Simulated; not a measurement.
# SiC (model cell, started as layered BN type): from the cell to its phonons, part 2 of 2

Wanted: vibrations and spectra of SiC (model cell, started as layered BN type); the cell is already relaxed. After the zone centre comes a 3×3×2 q mesh on a 15×15×8 k mesh.

DFT PBEsol, scalar-relativistic, plane waves, PAW.

So far. Step 2 (Modes at Γ): Before it was imposed, the acoustic sum rule was missed by 2.5e-5 eV/Å². Small misses are needed for a sound result but don't prove that mesh and cutoff are converged. The lowest optical mode is imaginary, 592.9i cm⁻¹, so the energy falls along it.

The structure was built from a prototype and need not be the compound's stable phase.

## Step 3: Response at finite wavevector (continued)

The phonon density of states has structure finer than the step of the table below, so its rows give means over 100 cm⁻¹, whole bins alone (the curve runs from -590 to 970 cm⁻¹). Peaks (cm⁻¹: height): 330.0: 0.0179, 570.0: 0.0155, 910.0: 0.0660.

Tetrahedra on a 24×24×14 mesh, mean over bins of 20 cm-1. Interpolated from a 3×3×2 q mesh. Phonon density of states against wavenumber; means over each step:

| wavenumber (cm⁻¹) | phonon density of states (1/cm⁻¹/cell) |
| --- | --- |
| -500 | 0.00125 |
| -400 | 0.00288 |
| -300 | 0.00429 |
| -200 | 0.00444 |
| -100 | 0.00262 |
| 0 | 0.00171 |
| 100 | 0.00411 |
| 200 | 0.00985 |
| 300 | 0.0166 |
| 400 | 0.0121 |
| 500 | 0.00911 |
| 600 | 0.0107 |
| 700 | 6.8e-5 |
| 800 | 0.00161 |
| 900 | 0.0335 |

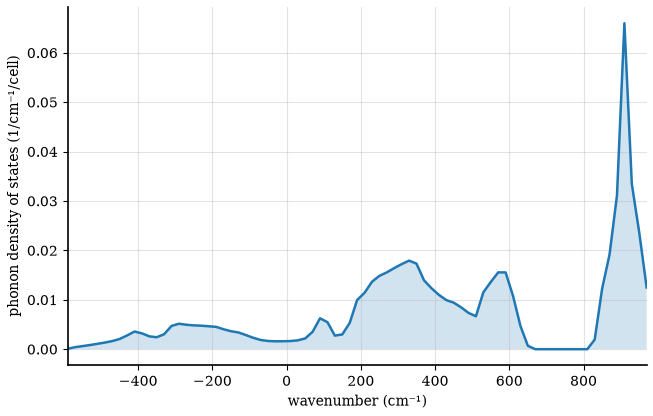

Phonon density of states, plotted against wavenumber.

The partial phonon density of states has structure finer than the step of the table below, so its rows give means over 100 cm⁻¹, whole bins alone (the curve runs from -603 to 1012 cm⁻¹). Peaks (cm⁻¹: height): C 341.6: 0.00638, 910.3: 0.0438; Si -247.5: 0.00487, 108.0: 0.00549, 331.4: 0.0119, 585.3: 0.0121, 910.3: 0.0120.

Phonopy on the run's constants, 21x21x13 mesh, Gaussian sigma 11.5 cm-1. Interpolated from a 3×3×2 q mesh. The partial phonon density of states by wavenumber; means over each step; values in 1/cm⁻¹/cell:

| wavenumber (cm⁻¹) | C | Si |
| --- | --- | --- |
| -500 | 7.3e-4 | 5.9e-4 |
| -400 | 0.00120 | 0.00170 |
| -300 | 0.00111 | 0.00295 |
| -200 | 0.00121 | 0.00344 |
| -100 | 7.9e-4 | 0.00223 |
| 0 | 2.5e-4 | 7.6e-4 |
| 100 | 0.00107 | 0.00338 |
| 200 | 0.00428 | 0.00537 |
| 300 | 0.00597 | 0.0107 |
| 400 | 0.00442 | 0.00765 |
| 500 | 0.00404 | 0.00517 |
| 600 | 0.00217 | 0.00850 |
| 700 | 5.4e-6 | 1.2e-4 |
| 800 | 0.00171 | 1.1e-4 |
| 900 | 0.0268 | 0.00640 |

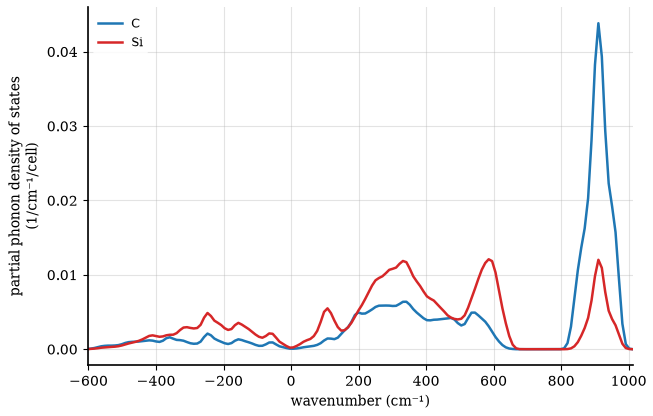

Partial phonon density of states against wavenumber.

Symmetry leaves 6 wavevectors to solve. The lowest mode among them, the acoustic zeros apart, lies at Γ and is imaginary, 592.9i cm⁻¹, so the energy falls along it.

## Step 4: Isotope substitution, element C, natural mass 12.011 amu

An isotope changes the mass and not the force constants, so no new electronic calculation is needed; the shifts show which modes move this element.

The same force constants with the mass of C changed from 12.011 to 13.003 u (phonopy, no LO-TO term). Both lists are sorted by frequency; levels can cross, so a row need not hold one and the same mode. Modes under 3 cm⁻¹ are left out. Isotope shifts, by row, the first 40 of 45 rows:

| q | rank | natural mass (cm⁻¹) | changed mass (cm⁻¹) |
| --- | --- | --- | --- |
| 0 0 0 | 1 | -592.9 | -576.9 |
| 0 0 0 | 2 | -88.01 | -87.7 |
| 0 0 0 | 6 | 212.4 | 210.1 |
| 0 0 0 | 7 | 212.4 | 210.1 |
| 0 0 0 | 8 | 586 | 565.2 |
| 0 0 0 | 9 | 916 | 891.2 |
| 0 0 0 | 10 | 916 | 891.2 |
| 0 0 0 | 11 | 925.1 | 898.8 |
| 0 0 0 | 12 | 925.1 | 898.8 |
| 0 0 -0.5 | 1 | 148.5 | 147.5 |
| 0 0 -0.5 | 2 | 148.5 | 147.5 |
| 0 0 -0.5 | 3 | 177.5 | 175.5 |
| 0 0 -0.5 | 4 | 177.5 | 175.5 |
| 0 0 -0.5 | 5 | 177.5 | 175.5 |
| 0 0 -0.5 | 6 | 177.5 | 175.5 |
| 0 0 -0.5 | 7 | 543.2 | 525.9 |
| 0 0 -0.5 | 8 | 543.2 | 525.9 |
| 0 0 -0.5 | 9 | 920.4 | 894.7 |
| 0 0 -0.5 | 10 | 920.4 | 894.7 |
| 0 0 -0.5 | 11 | 920.4 | 894.7 |
| 0 0 -0.5 | 12 | 920.4 | 894.7 |
| 0 0.3333 0 | 1 | -477.2 | -468.4 |
| 0 0.3333 0 | 2 | -259 | -257.5 |
| 0 0.3333 0 | 3 | 211.1 | 208.6 |
| 0 0.3333 0 | 4 | 275.5 | 269.8 |
| 0 0.3333 0 | 5 | 317.3 | 314.4 |
| 0 0.3333 0 | 6 | 468.7 | 464.5 |
| 0 0.3333 0 | 7 | 523 | 508.4 |
| 0 0.3333 0 | 8 | 525.8 | 520.9 |
| 0 0.3333 0 | 9 | 883.5 | 859 |
| 0 0.3333 0 | 10 | 897.6 | 866.8 |
| 0 0.3333 0 | 11 | 917.2 | 889.5 |
| 0 0.3333 0 | 12 | 971.4 | 941.3 |
| 0 0.3333 -0.5 | 1 | 81.56 | 80.79 |
| 0 0.3333 -0.5 | 2 | 81.56 | 80.79 |
| 0 0.3333 -0.5 | 3 | 290.7 | 287.9 |
| 0 0.3333 -0.5 | 4 | 290.7 | 287.9 |
| 0 0.3333 -0.5 | 5 | 313.9 | 304.9 |
| 0 0.3333 -0.5 | 6 | 313.9 | 304.9 |
| 0 0.3333 -0.5 | 7 | 548.7 | 544.2 |

A mode of this element alone would shift by -3.89 %. The highest zone-centre frequency without the field goes from 925.1 to 898.8 cm⁻¹ (-2.8 %).

## Step 5: Isotope substitution, element Si, natural mass 28.085 amu

The same for Si, from 28.09 to 29.97 u.

A mode of this element alone would shift by -3.20 %. The highest zone-centre frequency without the field goes from 925.1 to 917.4 cm⁻¹ (-0.8 %).

## Step 6: Outcome

```yaml
space_group_within_0p01_a: P6_3/mmc
volume_per_atom: 10.2 Å³
electronic_character: no gap on this mesh
highest_optical_mode_at_the_zone_centre_no_lo_to_term: 925 cm⁻¹
lowest_optical_zone_centre_mode: -593 cm⁻¹
lowest_mode_on_the_q_mesh_acoustic_modes_at_gamma_apart: -593 cm⁻¹
highest_frequency_on_the_path_or_at_a_solved_wavevector: 973 cm⁻¹
imaginary_modes_on_the_3x3x2_q_mesh: yes
```

**Reading.** Modes are clearly imaginary (beyond 10i cm⁻¹) at 3 of the 6 irreducible wavevectors, most at Γ (592.9i cm⁻¹), so this structure is not a minimum of the energy. The optical modes at Γ span -593 to 925 cm⁻¹ (negative means imaginary). The highest mode in this list at Γ, 925.1 cm⁻¹, is mostly motion of C (74 % of the kinetic energy). With no gap, or one that is small against the smearing, the frequencies hang on the k mesh and the smearing, most of all near Kohn anomalies. A phonon run warned that its eigensolver left some bands unconverged in a pass. The starting cell was built on a prototype and not taken from a measurement, so the phase need not exist. These are harmonic frequencies at zero temperature: anharmonic shifts, linewidths and thermal expansion are left out.

Measured cost: 40 s on 4 threads of AMD EPYC 9R45 (Zen 5), shared host (DFPT phonons, PBEsol, SiC, 4 atoms, k-mesh 15×15×8, cutoff 420 eV, q-mesh 3×3×2).

[Logs are printed without paths, hosts, clocks, repeated set-up lines and the standing remarks that a program may print on its own settings, such as how far it seeks lower states.]

[Hosts, paths, dates, database ids (printed as entryN), source tags and the programs' standing remarks are cut or masked in the printed files.]
